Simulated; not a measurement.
C$_{2}$H$_{4}$AlBr

The calculation's input:

```
crystal:
  periodic: [false, false, false]
  atoms:
    - {symbol: Br, position_ang: [-2.017785, 0.639409, -0.042113]}
    - {symbol: C, position_ang: [-0.105000, 0.387131, -0.781240]}
    - {symbol: C, position_ang: [0.763255, 0.362884, 0.484964]}
    - {symbol: Al, position_ang: [-0.314005, -1.217645, 0.209421]}
    - {symbol: H, position_ang: [-0.006994, 1.109615, -1.584680]}
    - {symbol: H, position_ang: [0.675327, 1.166099, 1.216115]}
    - {symbol: H, position_ang: [1.805933, 0.229457, 0.175905]}
    - {symbol: H, position_ang: [-0.708532, -2.733951, 0.265728]}
basis:
  gaussian: {orbitals: def2-TZVPP}
hamiltonian: {xc: pbe0, dispersion: d4}
output: {orbitals: {seedname: orbitals}}
```

Run with:

```sh
dft run in.yaml --threads 2 --pin off --events-out ev --progress --plain --max-ram 4352MiB
```

Geometry: PBE0-D4/def2-TZVP.

The calculation used RKS PBE0-D4/def2-TZVPP.

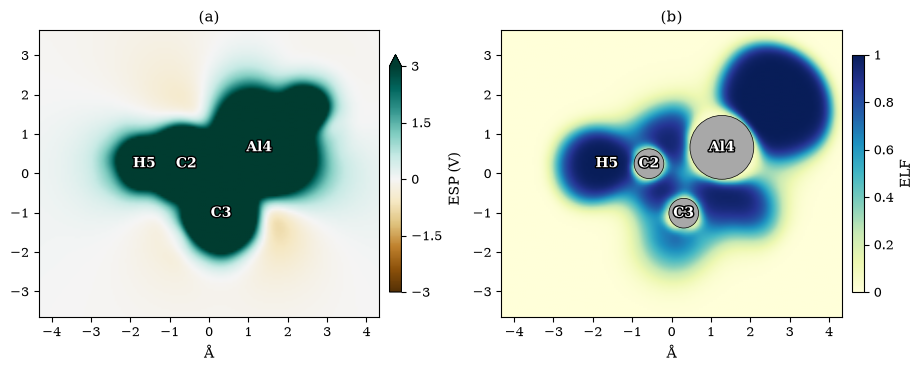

Figure 1. (a) molecular electrostatic potential; (b) electron localisation function on the plane of atoms C3, C2 and Al4. Grey discs cover the atomic cores in the ELF map.

Q: What do the fields say about this system?

A: Atoms in the plane: C, Al and H.
C–C (1.54 Å): the ELF peaks at about 0.95 between the atoms, as expected for a covalent bond.
C–Al (1.90 Å): the ELF peaks at about 0.85 in the valence shell of C, 0.7 Å from its nucleus, and is about 0.55 at the midpoint.
C–H (1.08 Å): the ELF climbs to about 1 towards the hydrogen, as it does in any bond to H (a covalent bond by its length).
In this plane, outside the dense part of the molecule, the potential is most negative (−0.8 V) near C3.

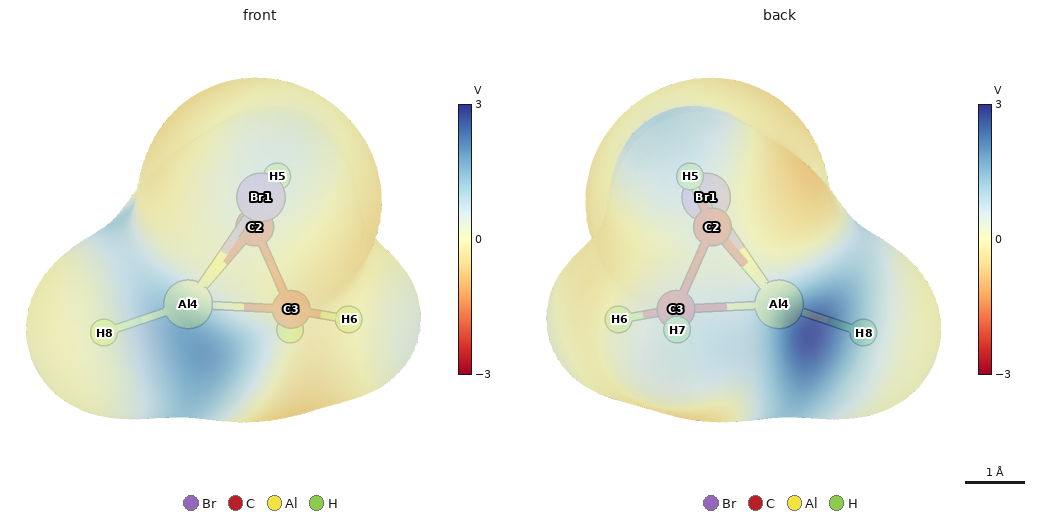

Figure 2. The electrostatic potential painted on the density surface at 0.002 e/bohr³, seen from the front and from behind; red is negative and blue positive.

Q: Where is the surface potential most negative and most positive?

A: The most negative region (about −0.7 V) lies over C2, the most positive (about +2.6 V) over Al4.

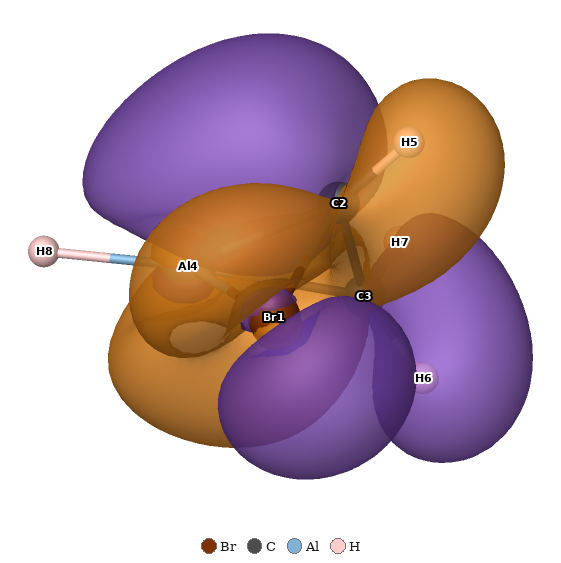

Figure 3. The HOMO at ±0.06 Å⁻³ᐟ² (orange and purple are the two phases), seen from one side.

Q: What is the character of this orbital?

A: Its weight (Hirshfeld) is mainly on C2 (about 30 %), Al4 (about 20 %), C3 (about 20 %) and Br1 (about 15 %). Its energy is −6.31 eV.

Cost: the PBE0-D4/def2-TZVPP single point behind this (8 atoms in its input) took 4.3 s on 2 threads of Arm Neoverse V2. The host was shared, and the program was a development build.
